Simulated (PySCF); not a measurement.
# Run report: CH₆O₃Si, excited-state calculation

- system: CH₆O₃Si
- method: TDA B3LYP/6-311+G(2d,p), vertical, gas phase, core orbitals frozen in the response (PySCF 2.14.0)

The geometry comes from this level: GFN2-xTB. It belongs to a series of runs on one base structure; here: B3LYP/6-311+G(2d,p); 3 states, TDA; conv 1e-07.

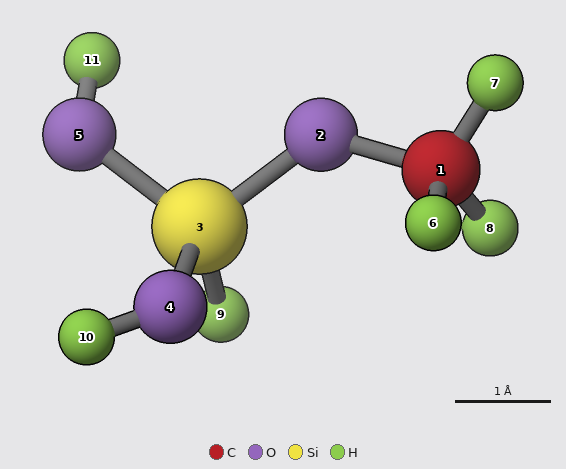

Figure 1. The structure (ball-and-stick view, seen at a tilt; atoms are numbered from 1 in the order of the input).

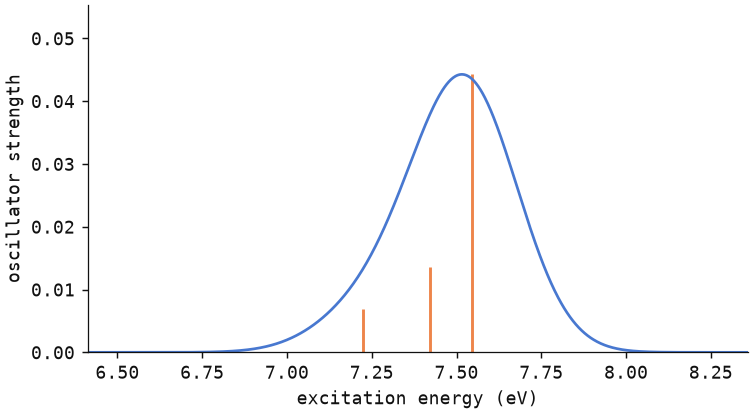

Figure 2. Computed excitations as sticks (degenerate states added up, dark ones marked on the axis), with a Gaussian envelope of 0.35 eV full width at half maximum, scaled to the tallest. Of the 3 states the lowest lies at 7.22 eV (f = 0.007); the strongest line is at 7.55 eV, or 164 nm (f = 0.044).

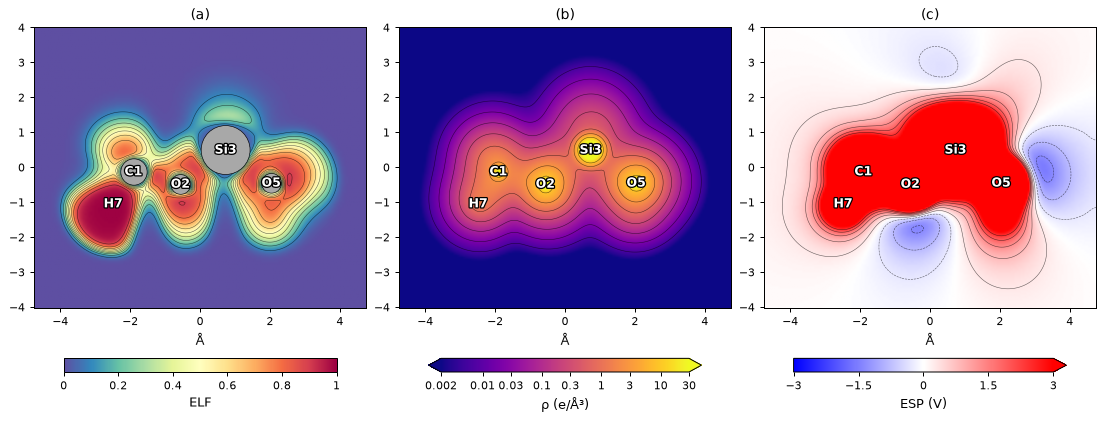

Figure 3. (a) ELF; (b) total electron density; (c) molecular electrostatic potential on the plane of atoms O2, Si3 and O5. Grey discs, where drawn, cover atomic cores. Atoms in the plane: C, O, Si and H.

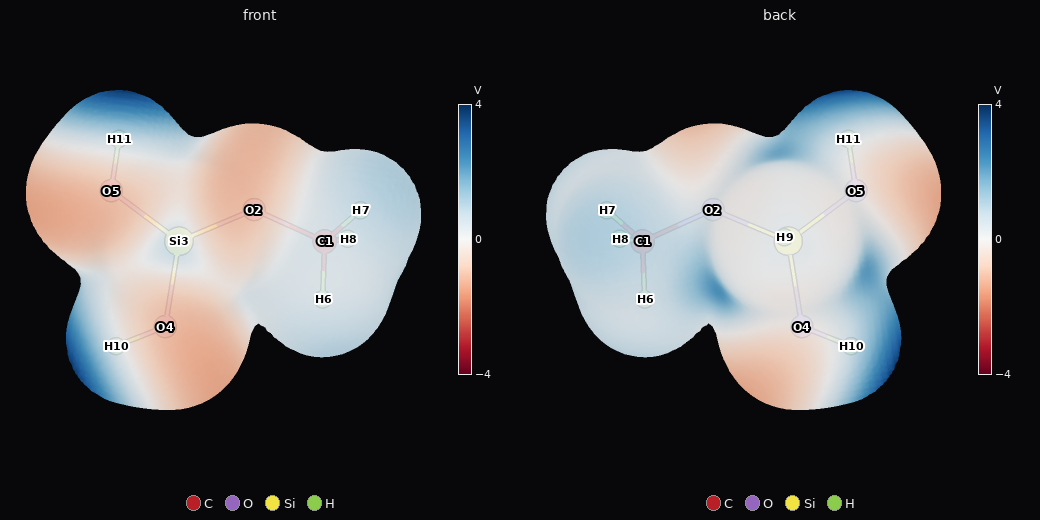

Figure 4. The electrostatic potential painted on the density surface at 0.004 e/bohr³, seen face on and from behind; the colour scale runs from red (negative) to blue (positive). A positive charge is drawn to the negative regions and a negative charge to the positive ones.

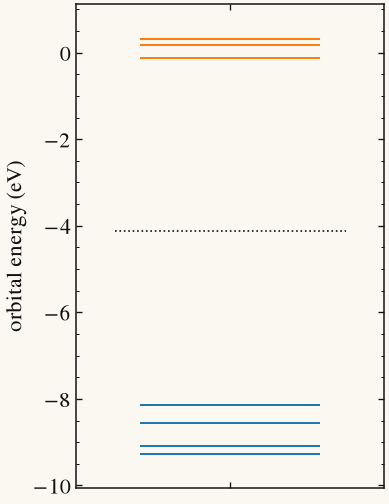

Figure 5. Orbital energies near the frontier; the dotted line parts filled from empty levels, and levels within 0.02 eV of each other stand side by side. Highest filled −8.14 eV, lowest empty −0.12 eV, 8.02 eV apart.

These pictures come from the run below.

### Input file
```
{"job": {"kind": "uv", "xc": "B3LYP", "basis": "6-311+G(2d,p)", "nstates": 3, "ntriplets": 2, "tda": true, "scf": {"conv": 1e-07}}, "charge": 0, "multiplicity": 1}
C      1.771260     0.251025     0.163364
O      0.439033     0.658482     0.254800
Si    -0.849238    -0.044878    -0.427937
O     -0.889225    -1.622220    -0.048877
O     -2.158914     0.675709     0.201638
H      1.872444    -0.803757     0.423972
H      2.355070     0.856039     0.858233
H      2.148669     0.400095    -0.851212
H     -0.825617     0.102699    -1.879959
H     -1.722496    -2.082779    -0.050434
H     -2.135562     1.612256     0.370369
```

The first line tells a small driver script what to run in PySCF; the rest is the geometry in Å.

Command:
```bash
OMP_NUM_THREADS=1 python <driver script> task.json out
```

### Log
```
final grid: 88992 points
cycle   1  E = -556.8806897315  dE =  7.430e-01  |g| = 1.249e+00  |ddm| = 2.778e+00
cycle   2  E = -556.3617799746  dE =  5.189e-01  |g| = 2.078e+00  |ddm| = 1.986e+00
cycle   3  E = -557.1409857210  dE = -7.792e-01  |g| = 9.629e-02  |ddm| = 1.443e+00
cycle   4  E = -557.1425813748  dE = -1.596e-03  |g| = 4.365e-02  |ddm| = 1.048e-01
cycle   5  E = -557.1428571670  dE = -2.758e-04  |g| = 1.960e-02  |ddm| = 3.182e-02
cycle   6  E = -557.1429189597  dE = -6.179e-05  |g| = 3.079e-03  |ddm| = 1.159e-02
cycle   7  E = -557.1429208743  dE = -1.915e-06  |g| = 9.007e-04  |ddm| = 2.464e-03
cycle   8  E = -557.1429210500  dE = -1.757e-07  |g| = 1.203e-04  |ddm| = 6.442e-04
cycle   9  E = -557.1429210520  dE = -2.026e-09  |g| = 7.142e-05  |ddm| = 1.380e-04
converged SCF energy = -557.1429210520

Static polarisability (au): isotropic 47.080, principal 43.380 45.500 52.360

Singlet excitations
state   eV       nm        f      main configurations
  1   7.2241    171.6   0.00683   H->L 0.91
  2   7.4217    167.1   0.01353   H->L+1 0.94
  3   7.5465    164.3   0.04427   H->L+2 0.45, H-1->L 0.42

Triplet excitations (Tamm-Dancoff, eV): 7.1018 7.3057
```

### Results in brief

- outcome: converged
- total energy: −557.142921 hartree
- HOMO: −8.14 eV
- LUMO: −0.12 eV
- dipole moment: 0.65 D
- mean polarisability: 47.08 a.u.
- lowest singlet excitation: 7.22 eV
- hardware: 1 CPU thread, shared host
- wall time: 14 s
- peak memory: 0.68 GiB

Settings chosen away from the usual ones: B3LYP/6-311+G(2d,p); 3 states, TDA; conv 1e-07.

Hardware used: one thread of Arm Neoverse V1. The machine was shared with other jobs.
